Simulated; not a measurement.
# I(V) of Pt(100) / 5.0 Å / 2 layers Ir(100) / 4.5 Å / Pt(100), part 2 of 2

Aim: the current through Pt(100) / 5.0 Å / 2 layers Ir(100) / 4.5 Å / Pt(100) against voltage, with the density solved under bias.

unnamed code; plane-wave DFT, PBE, PAW files; density and current solved under bias between two reservoirs (Landauer), atoms on ideal sites; PAW set soft_1.

So far. Step 2 (With a voltage probe of 25 meV): The biased cycles converged, and the potential of a lead differs from one period to the next by at most 38 meV, within some hundredths of an eV as wanted.

## 3. Coherent transport alone

The probe is taken away, which leaves coherent transport: elastic scattering and the film's resonances stay, the loss of phase and energy in the film goes, and states bound in the film are filled by rule, by the side they lie on.

n

input.yaml

```yaml
crystal:
  lattice:
    - [2.7731313745, 0.0, 0.0]
    - [0.0, 2.7731313745, 0.0]
    - [0.0, 0.0, 72.4014787422]
  atoms:
    - { symbol: Pt, position: [0.0, 0.0, 0.0966831082] }
    - { symbol: Pt, position: [0.5, 0.5, 0.1237668091] }
    - { symbol: Pt, position: [0.0, 0.0, 0.1508505101] }
    - { symbol: Pt, position: [0.5, 0.5, 0.1779342111] }
    - { symbol: Pt, position: [0.0, 0.0, 0.205017912] }
    - { symbol: Pt, position: [0.5, 0.5, 0.232101613] }
    - { symbol: Pt, position: [0.0, 0.0, 0.259185314] }
    - { symbol: Pt, position: [0.5, 0.5, 0.2862690149] }
    - { symbol: Pt, position: [0.0, 0.0, 0.3133527159] }
    - { symbol: Pt, position: [0.5, 0.5, 0.3404364169] }
    - { symbol: Pt, position: [0.0, 0.0, 0.3675201179] }
    - { symbol: Pt, position: [0.5, 0.5, 0.3946038188] }
    - { symbol: Pt, position: [0.0, 0.0, 0.4216875198] }
    - { symbol: Ir, position: [0.5, 0.5, 0.4907468828] }
    - { symbol: Ir, position: [0.0, 0.0, 0.5161590535] }
    - { symbol: Pt, position: [0.0, 0.0, 0.5783124802] }
    - { symbol: Pt, position: [0.5, 0.5, 0.6053961812] }
    - { symbol: Pt, position: [0.0, 0.0, 0.6324798821] }
    - { symbol: Pt, position: [0.5, 0.5, 0.6595635831] }
    - { symbol: Pt, position: [0.0, 0.0, 0.6866472841] }
    - { symbol: Pt, position: [0.5, 0.5, 0.7137309851] }
    - { symbol: Pt, position: [0.0, 0.0, 0.740814686] }
    - { symbol: Pt, position: [0.5, 0.5, 0.767898387] }
    - { symbol: Pt, position: [0.0, 0.0, 0.794982088] }
    - { symbol: Pt, position: [0.5, 0.5, 0.8220657889] }
    - { symbol: Pt, position: [0.0, 0.0, 0.8491494899] }
    - { symbol: Pt, position: [0.5, 0.5, 0.8762331909] }
    - { symbol: Pt, position: [0.0, 0.0, 0.9033168918] }
kpoints:
  mp_grid: { grid: [7, 7, 1] }
hamiltonian:
  xc: pbe
  pseudopotentials: { kind: paw, paw: { folder: soft_1 } }
scf:
  occupations: { method: fermi_dirac, width: 0.1 }
  max_iter: 80
output:
  current_voltage:
    leads: [[5, 7], [20, 22]]
    bias: [0.5]
    kmesh: [14, 14]
    de: 0.036
    electrode_ends: [12, 15]
  write_potential: true
  write_density: true
  volumetric_format: npy
```

Command:

```
> dft run input.yaml --threads 4 --pin off --max-ram 15360MiB --backend cpu --events-out ev --progress --plain --runs-dir out
```

Numbers of over 12 decimals in the logs are rounded to 6 here.

What it wrote:

```text
[...]
Crystal: 28 atoms, lattice volume = 556.786 Å³
Basis set: ecut = 420 eV, 11093 PW (Γ)
Bands: 302, of which v1, the nominal top of the filled ones, is band 251 counted from 1 (250 counted from 0)
Symmetry: 8 space group operations
[...]
k-points: 10 of 49
[...]
SCF iter   1: F=—  HF=-349524.551260 eV  |F-HF|=—  |Δ(HF+E_count)|=         —  Δρ=9.80e-2  dr2=1.54e3  ethr=3.10e-3  ⟨swp⟩=6.4  Hψ=11379  notcnv=0  defer=68
[...]
SCF iter  14: F=-349510.205213 eV  HF=-349510.205213 eV  |F-HF|=7.06e-8  |Δ(HF+E_count)|=   1.69e-8  Δρ=2.18e-6  dr2=7.78e-8  ethr=1.99e-11  ⟨swp⟩=12.0  Hψ=11192  notcnv=0
SCF 1 converged in 14 iterations: F = -349510.205213 eV  dr2 = 7.78e-8
[...]
bias +0 V, iteration  1: dr2 2.65e-1 eV, mean Fermi level 16.3885 eV
bias +0 V, iteration  2: dr2 8.64e-3 eV, mean Fermi level 16.3873 eV
bias +0 V, iteration  3: dr2 3.64e-3 eV, mean Fermi level 16.3893 eV
bias +0 V, iteration  4: dr2 6.57e-4 eV, mean Fermi level 16.3893 eV
bias +0 V, iteration  5: dr2 1.27e-4 eV, mean Fermi level 16.3898 eV
bias +0 V, iteration  6: dr2 9.91e-6 eV, mean Fermi level 16.3896 eV
bias +0 V, iteration  7: dr2 3.78e-6 eV, mean Fermi level 16.3895 eV
bias +0 V, iteration  8: dr2 7.99e-7 eV, mean Fermi level 16.3895 eV
bias +0 V, iteration  9: dr2 6.84e-8 eV, mean Fermi level 16.3895 eV
bias +0.5 V, iteration  1: dr2 2.80e3 eV, mean Fermi level 16.4392 eV
bias +0.5 V, iteration  2: dr2 5.28e2 eV, mean Fermi level 16.4064 eV
bias +0.5 V, iteration  3: dr2 5.96e0 eV, mean Fermi level 16.3972 eV
bias +0.5 V, iteration  4: dr2 5.51e-1 eV, mean Fermi level 16.3985 eV
bias +0.5 V, iteration  5: dr2 1.62e-1 eV, mean Fermi level 16.3989 eV
bias +0.5 V, iteration  6: dr2 1.90e-4 eV, mean Fermi level 16.3989 eV
bias +0.5 V, iteration  7: dr2 1.19e-3 eV, mean Fermi level 16.3990 eV
bias +0.5 V, iteration  8: dr2 8.83e-4 eV, mean Fermi level 16.3990 eV
bias +0.5 V, iteration  9: dr2 5.48e-4 eV, mean Fermi level 16.3990 eV
bias +0.5 V, iteration 10: dr2 3.13e-5 eV, mean Fermi level 16.3990 eV
bias +0.5 V, iteration 11: dr2 8.87e-7 eV, mean Fermi level 16.3990 eV
bias +0.5 V, iteration 12: dr2 4.40e-8 eV, mean Fermi level 16.3990 eV
transmission: 195 of 1944 steps passed
transmission: 392 of 1944 steps passed
[...]
transmission: 1944 of 1944 steps passed
[...]
SCF converged after 14 iterations
Free energy (F): -349510.205213 eV
[...]
Internal energy: -349508.605431 eV  (E = F + TS)
E sigma→0 (E₀):  -349509.405322 eV
Entropy (-TS):   -1.599782 eV (-57.135 meV/atom)
Fermi energy:    16.384005 eV
[...]
--- Band table (eV; the first three rows and the last of 10) ---
  k-point 0: bands = [... 247 lower, 15.9375, 16.0065, 16.0069, 16.0556, 16.1183, 16.1266, 16.1708, 16.1712, ... 47 higher]
  k-point 1: bands = [... 247 lower, 15.6634, 15.6905, 15.6912, 15.9277, 15.9285, 15.9877, 16.0495, 16.0548, ... 47 higher]
  k-point 2: bands = [... 247 lower, 15.9036, 15.9049, 15.9945, 16.0549, 16.0895, 16.0901, 16.1764, 16.1776, ... 47 higher]
  k-point 9: bands = [... 247 lower, 16.9993, 17.0149, 17.0164, 17.2413, 17.3422, 17.3430, 17.9479, 18.1998, ... 47 higher]
--- Current–voltage curve ---
[...]
electrodes : end at 30.53 and 41.87 Å
  density    : 309 bands, filled at a thermal energy of 1.000e-1 eV; current at 300 K
[...]
At 0 V the conductance is 5.6739e-6 S, 7.3780e13 S/m².
  At 0.5 V, more electrons lie in bound states, which couple to no lead and are filled by their side, than have moved since 0 V: before a thin film that holds them the field can be low. See output.current_voltage.electrode_ends.
```

It took 22 min on 4 threads of Arm Neoverse N1, shared host; peak memory 4.1 GiB; 71 min of CPU time.

This step gave:

```
conductance at 0 V                        : 7.38e13 S/m²
conductance at 0 V per cell               : 0.07323 G₀
current at 0.5 V                          : 2.40e-6 A
voltage drop at 0.5 V                     : 0.4956 V
I/V at the lowest positive bias, per cell : 0.06194 G₀
```

Cell area 7.690 Å². Table of current through one cell, I by bias:

```tsv
bias (V)	current through one cell, I (μA)
0.000	0
0.500	2.40
```

Curves for up to five of the biases; the window between the two Fermi levels is ±V/2. Transmission per spin, zone mean against energy, zero at the mean Fermi level; read off at these points:

```tsv
energy (eV)	0 V	0.5 V
-0.540	-	0.101
-0.468	-	0.112
-0.360	-	0.116
-0.288	0.105	0.0690
-0.252	0.122	0.0788
-0.216	0.102	0.0867
-0.108	0.0718	0.110
-0.036	0.0702	0.0615
0.000	0.0855	0.0702
0.036	0.0659	0.0410
0.108	0.0476	0.0334
0.216	0.0446	0.0326
0.288	0.0497	0.0110
0.360	-	0.00682
0.468	-	0.00636
0.540	-	0.00918
```

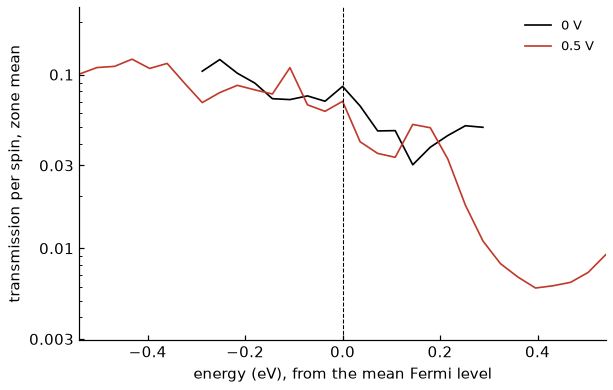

Transmission per spin, zone mean against energy.

The open channels of the leads at 0 V, zone mean by energy, zero at the Fermi level:

```tsv
energy (eV)	channels left	channels right
-0.288	2.39	2.39
-0.252	2.53	2.53
-0.216	2.45	2.45
-0.180	2.51	2.51
-0.144	2.51	2.51
-0.108	2.27	2.27
-0.072	2.12	2.12
-0.036	1.95	1.95
0.000	1.99	1.99
0.036	1.80	1.80
0.072	1.54	1.54
0.108	1.31	1.31
0.144	1.33	1.33
0.180	1.23	1.23
0.216	1.23	1.21
0.252	1.15	1.15
0.288	1.17	1.17
```

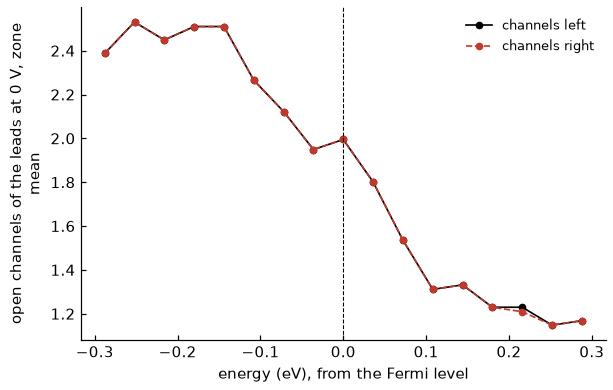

Open channels of the leads at 0 V, zone mean against energy.

Hartree potential energy less that at 0 V, planar mean, 0.5 V against z:

```tsv
z (Å)	Hartree potential energy less that at 0 V, planar mean, 0.5 V (eV)
0	0.0113
5	0.234
10	0.260
15	0.259
20	0.256
25	0.257
30	0.254
35	-0.102
40	-0.192
45	-0.238
50	-0.239
55	-0.239
60	-0.240
65	-0.240
70	-0.0975
```

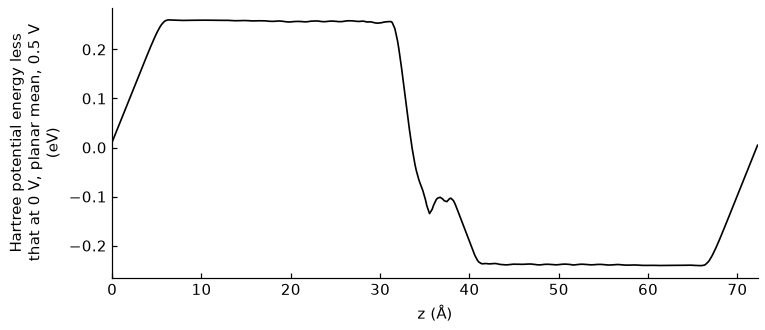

Hartree potential energy less that at 0 V, planar mean, 0.5 V against z.

The conductance at 0 V is 7.4e13 S/m², 1.8 % under the 7.5e13 S/m² of the last finished run.

## 4. Outcome

```
conductance at 0 V, with the probe       : 7.5e13 S/m²
current density at 0.5 V, with the probe : 3.01e13 A/m²
voltage drop at 0.5 V, with the probe    : 0.495 V
```

What this shows: With the voltage probe the junction passes 3.0e13 A/m² at 0.5 V and has a conductance of 7.5e13 S/m² at 0 V. With 0.075 G0 per surface cell the junction lies between tunnelling and contact. 99.1 % of the bias falls between the cuts in the two leads at 0.5 V, the rest at the reservoirs. On every other k-point the current with the probe differs by up to 52 % (at 0.5 V), so these currents give the order of magnitude alone. On every other k-point the current without the probe differs by up to 57 % (at 0.5 V), so these currents give the order of magnitude alone. With the voltage probe the current at 0.5 V is 0.965 times that of coherent transport alone, a difference no larger than the currents' own change on the half mesh. Spin-orbit coupling is left out, which matters for Ir and Pt. Ir(100) is stretched by 2.1 % in plane to fit Pt(100), at its own atomic volume.

[Logs are printed without paths, hosts, clocks, repeated set-up lines and the standing remarks that a program may print on its own settings, such as how far it seeks lower states.]

[Hosts, paths, dates, database ids (printed as entryN), source tags and the programs' standing remarks are cut or masked in the printed files.]
